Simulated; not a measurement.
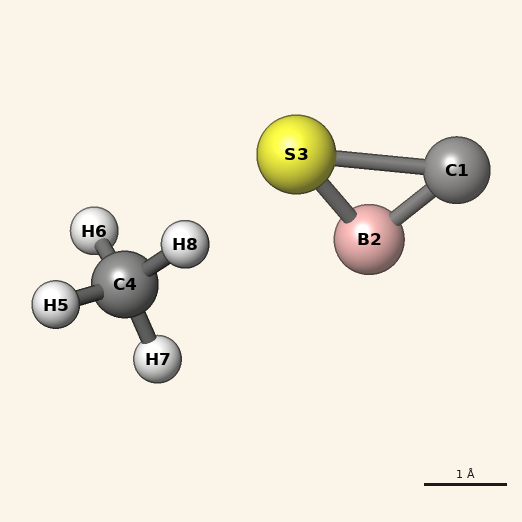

The atoms are numbered. State: charge +1, singlet. The geometry was computed by an optimisation with PBE0-D4/def2-TZVP. No frequency run is at hand to confirm it as a minimum.

Describe the coordination of atom 4.

Answer. C4 has 4 neighbours (H5 at 1.09, H6 at 1.09, H7 at 1.09, H8 at 1.09 Å); the arrangement is tetrahedral.

Which bond is the longest?

Answer. C1–S3, 2.007 Å.

Run time: the PBE0-D4/def2-TZVP run behind this (8 atoms in its input) needed 41 s of wall time on 2 threads of Arm Neoverse V1. The host was shared, so the time is rough. The program was a development build.
